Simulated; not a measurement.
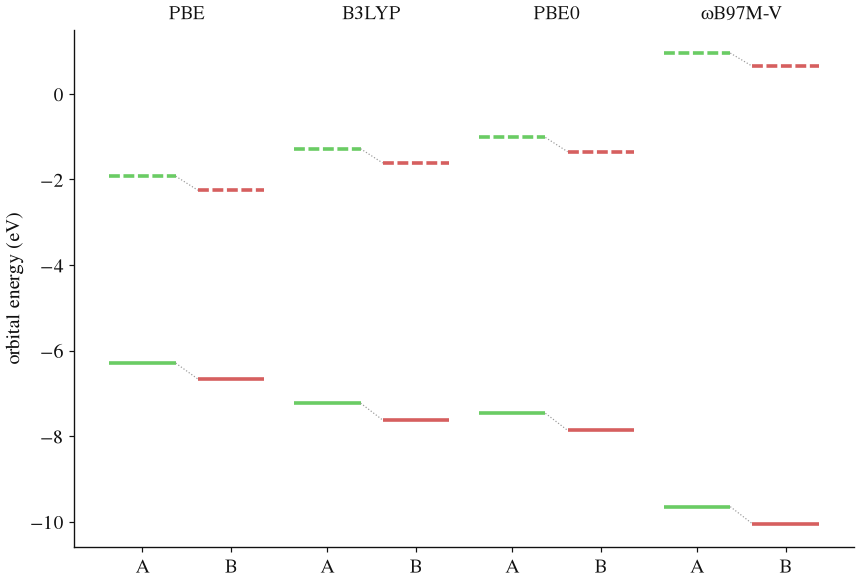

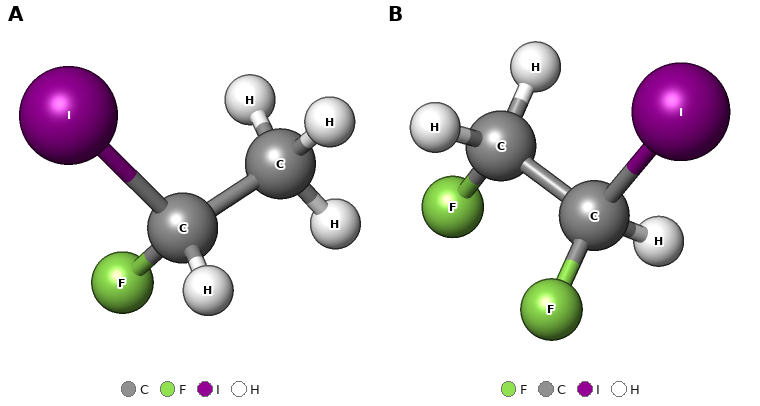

One change: A, C₂H₄FI (SMILES C[C@H](F)I), becomes B, C₂H₃F₂I (SMILES FC[C@H](F)I). H on C is replaced by F. HOMO (solid) and LUMO (dashed) computed in def2-TZVPP at PBE0-D4/def2-TZVP geometries, both minima by their frequencies, gas phase. Empty levels above zero depend strongly on the basis.

Q: What does the change do to HOMO and LUMO?

A: PBE: the HOMO falls by 0.37 eV, the LUMO falls by 0.33 eV, and the separation goes from 4.37 to 4.41 eV. B3LYP: the HOMO falls by 0.40 eV, the LUMO falls by 0.33 eV, and the separation goes from 5.95 to 6.01 eV. PBE0: the HOMO falls by 0.40 eV, the LUMO falls by 0.33 eV, and the separation goes from 6.45 to 6.51 eV. ωB97M-V: the HOMO falls by 0.40 eV, the LUMO falls by 0.31 eV, and the separation goes from 10.60 to 10.70 eV.

Q: Do the functionals agree on the effect?

A: They agree on the direction for both levels; the HOMO shift lies between −0.40 and −0.37 eV and the LUMO shift between −0.33 and −0.31 eV, while the separations themselves differ by up to 6.3 eV between functionals.

Caveats: core potentials past krypton; spin-orbit coupling is left out, and with I it can shift these values; one conformer of each flexible molecule.
